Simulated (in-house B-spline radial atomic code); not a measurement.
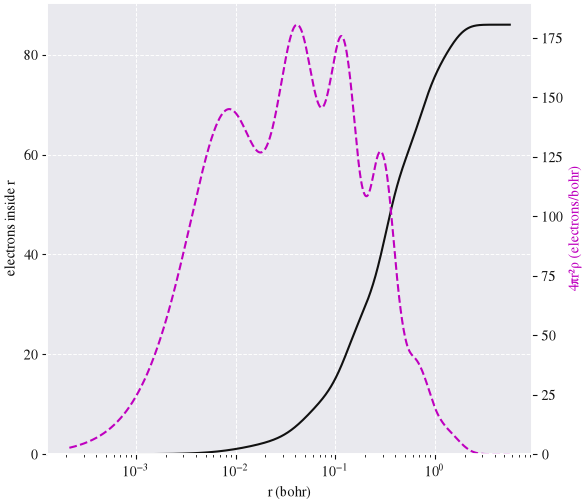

System: Np⁷⁺ (Z = 93, 86 electrons), configuration [Xe] 4f14 5d10 5f1 6s2 6p5 (open shells shared over both j by 2j + 1). Level of theory: Dirac-Hartree-Fock, average of configuration, Fermi nucleus, basis-set limit. Computed with an in-house B-spline radial code.

The plot shows the number of electrons inside radius r (solid) and the radial density 4πr²ρ (dashed).

Question: Describe it and give its main numbers.

Answer: The count levels off at 86 electrons. Half of them lie within 0.312 bohr, 90 % within 1.10 bohr and 99 % within 2.09 bohr. The radial density has minima at 0.018, 0.073 and 0.21 bohr, where the count stands at 2.1, 10.9 and 30.2; these part the shells that the density resolves.

Time and hardware: a run of the calculation behind this took 1.5 s (wall time) on one thread (processor not recorded).
